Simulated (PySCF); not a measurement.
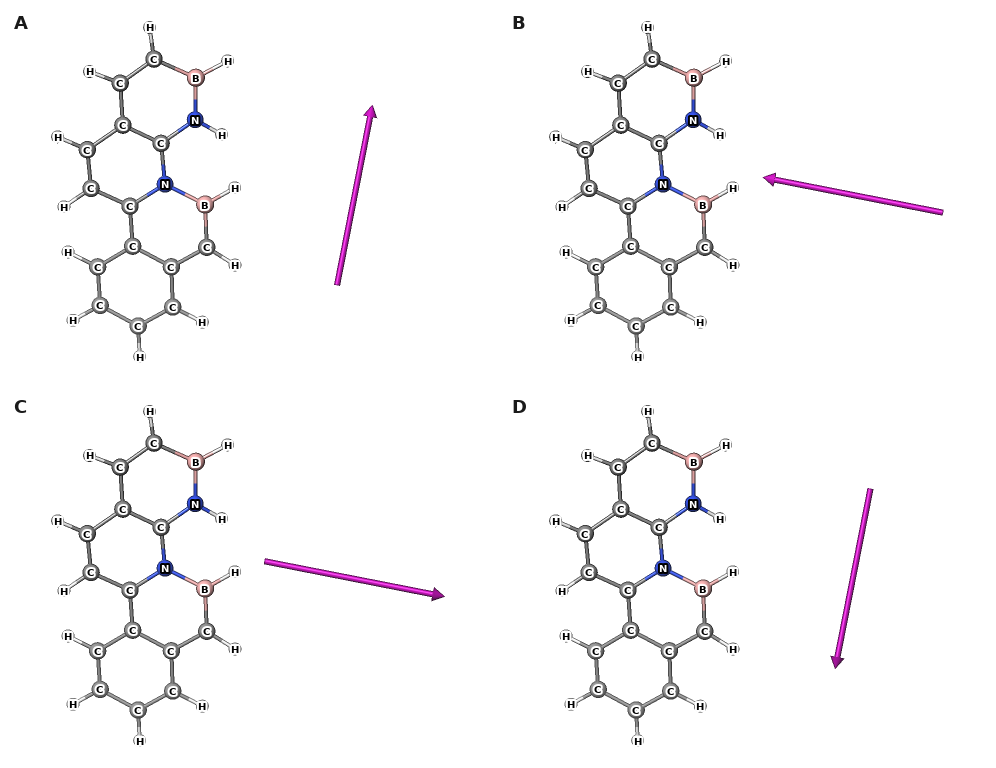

The same molecule four times, each with an arrow. The computed structure is the end point of a GFN2-xTB optimisation. No frequency run is at hand to confirm it as a minimum. Properties computed with PBE0/6-31G* in tetrahydrofuran (IEF-PCM) (PySCF 2.14.0).

**Which arrow points along the dipole moment, from the negative to the positive end?**

B. The dipole moment is 3.51 D.

The geometry is semi-empirical. Around B such bond lengths and angles can be off by a tenth of an ångström or more and by several degrees, and values that hang on the shape move with them.

Run time: the PySCF run behind this (30 atoms in its input) took 37 s of wall time on one thread of Intel Xeon Platinum 8375C, with a peak memory of 0.69 GiB. The host was shared with other jobs.
